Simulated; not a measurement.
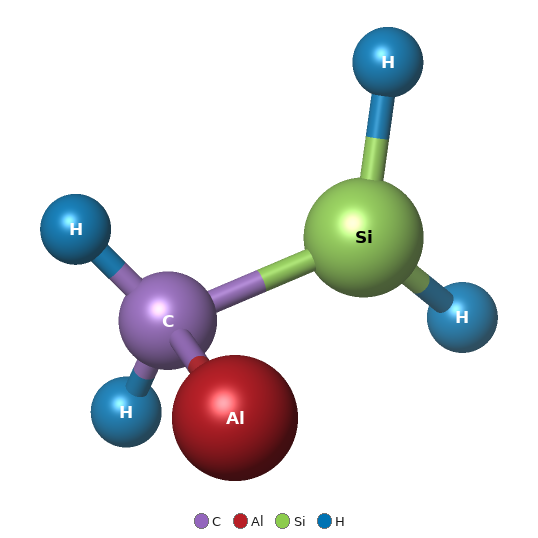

Charge 0, doublet. Computed geometry: PBE-D4/def2-SVP optimisation. No frequency run is at hand to confirm it as a minimum. Method: UKS PBE-D4/def2-SVP.

What does the calculation give?

The species is CH₄AlSi.
- dipole moment: 1.30 D
- ⟨S²⟩ of the determinant: 0.754
- dispersion correction: −16.7 kJ/mol

Run time: the run behind this (7 atoms in its input) took 27 s (wall time) on 2 threads of Arm Neoverse V2. The host was shared, so the time is rough. The program was a development build.
